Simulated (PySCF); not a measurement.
C$_{2}$H$_{4}$BBr$_{3}$Si (SMILES C=C(Br)B[SiH](Br)Br)

The calculation's input:

```
{"job": {"kind": "uv", "xc": "B3LYP", "basis": "def2-SVPD", "nstates": 8, "ntriplets": 3}, "charge": 0, "multiplicity": 1}
C     -2.380894    -0.221805     0.096253
C     -1.140328     0.276568     0.074973
Br    -0.977897     2.205631     0.274850
B      0.134868    -0.566151    -0.098529
Si     1.903326     0.240672    -0.153217
Br     2.905109    -0.211827     1.816732
Br     3.171621    -0.750827    -1.728817
H     -2.540242    -1.282588    -0.006379
H     -3.261397     0.390784     0.210847
H     -0.014852    -1.726431    -0.158400
H      2.206110     1.648644    -0.354278
```

Command:

```sh
OMP_NUM_THREADS=1 python probes_run.py task.json out
```

Geometry: GFN2-xTB.

Method: B3LYP/def2-SVPD, SCF density, gas phase (PySCF).

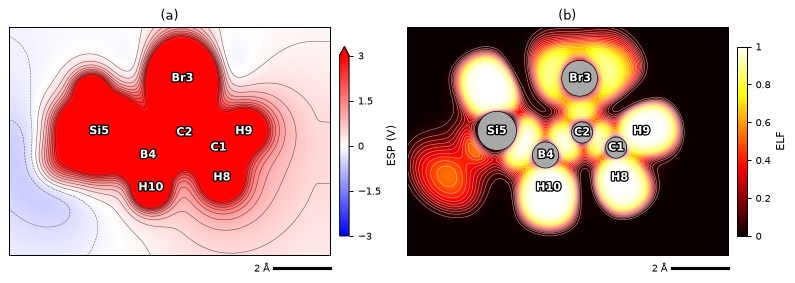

Figure 1. (a) electrostatic potential; (b) electron localisation function on the plane of atoms Br3, C2 and B4. Grey discs cover the atomic cores in the ELF map.

Question: Read the bonding off the picture.

Answer: Atoms in the plane: C, Br, B, Si and H. C–C (1.34 Å): the ELF peaks at about 0.95 between the atoms: a short, multiple covalent bond. C–B (1.54 Å): the ELF peaks at about 1 between the atoms, as expected for localised, covalent bonding. Si–B (1.94 Å): the ELF peaks at about 1 between the atoms; localised, covalent bonding. C–Br (1.95 Å): the ELF peaks at about 0.90 between the atoms; a covalent bond. C–H (1.08 Å): the ELF climbs to about 1 towards the hydrogen, as it does in any bond to H: a covalent bond by its length. The ELF also peaks beside Br3, away from the bonds: lone-pair regions. In this plane, outside the dense part of the molecule, the potential is most negative (−0.6 V) near Br7, which lies off the plane.

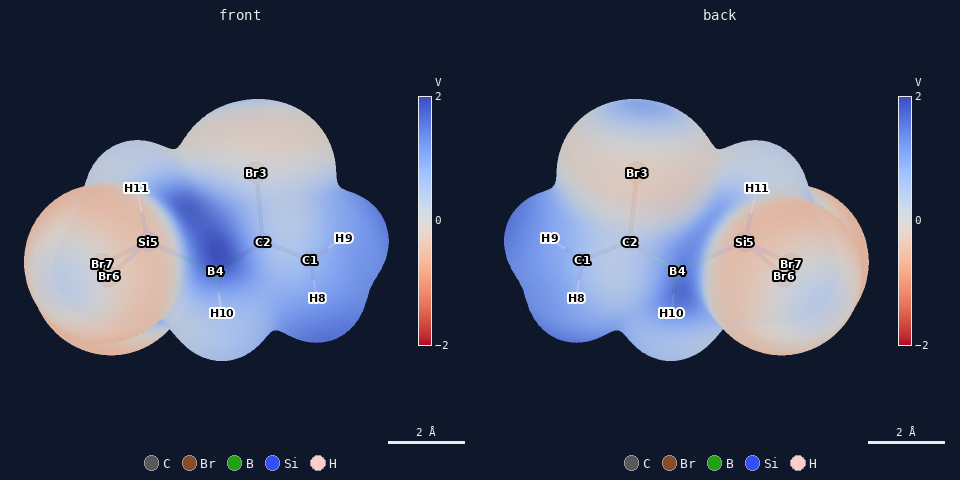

Figure 2. The molecular electrostatic potential painted on the density surface at 0.002 e/bohr³, seen from the front and from behind; the colour scale runs from red (negative) to blue (positive).

Question: Describe the electrostatic potential map.

Answer: The most negative region (about −0.6 V) lies over Br6 and Br7, the most positive (about +1.9 V) over B4 and Si5. Br3 shows a σ-hole: about +1.0 V at the tip opposite its bond, against about −0.1 V on its flanks. Br6 shows a σ-hole: about +0.4 V at the tip opposite its bond, against about −0.4 V on its flanks. Br7 shows a σ-hole: about +0.3 V at the tip opposite its bond, against about −0.5 V on its flanks.

Timing: the TDDFT B3LYP/def2-SVPD run behind this (11 atoms in its input) took 2.1 min of wall time on one thread of Arm Neoverse N1, with a peak memory of 0.96 GiB. The host was shared with other jobs.
